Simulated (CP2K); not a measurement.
# O 1s spectrum of succinimide

Succinimide (C₄H₅NO₂) as a free molecule: its O 1s excitations, computed by linear-response time-dependent DFT in CP2K (PBE with 45 % exact exchange, aug-cc-pVDZ basis) at a relaxed geometry; the core level is corrected by the GW2X method. Each line is drawn as a Gaussian of 0.5 eV full width. The dashed line marks the ionisation threshold.

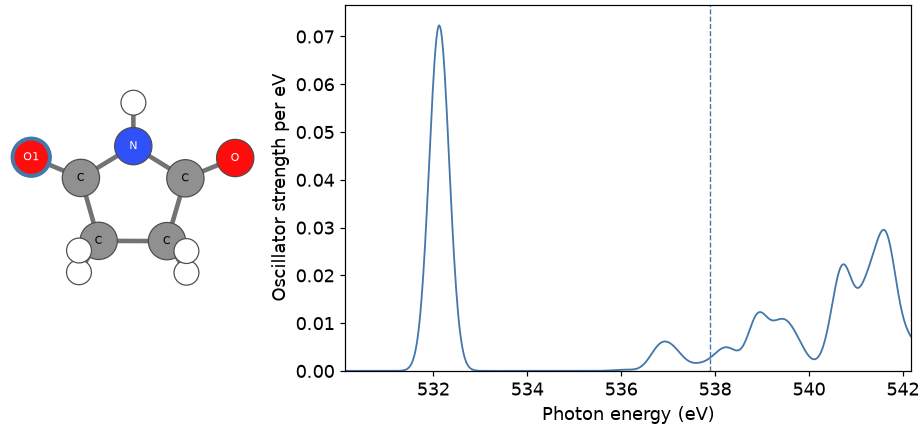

The first maximum lies at 532.1 eV, 5.8 eV below the threshold at 537.9 eV. O1 stands for two atoms with the same bonds; the curves are for one atom. Measured lines are widened by vibrations, which aren't included, and lines and thresholds may lie up to about 3 eV away. Above the threshold the continuum is cut into single lines by the finite basis, so their positions mean little.

Measured cost: 16 s on 4 threads of Arm Neoverse V2, shared host (CP2K, core-level spectrum, PBEh(45%), all-electron, C4H5NO2, 12 atoms, basis aug-cc-pVDZ).
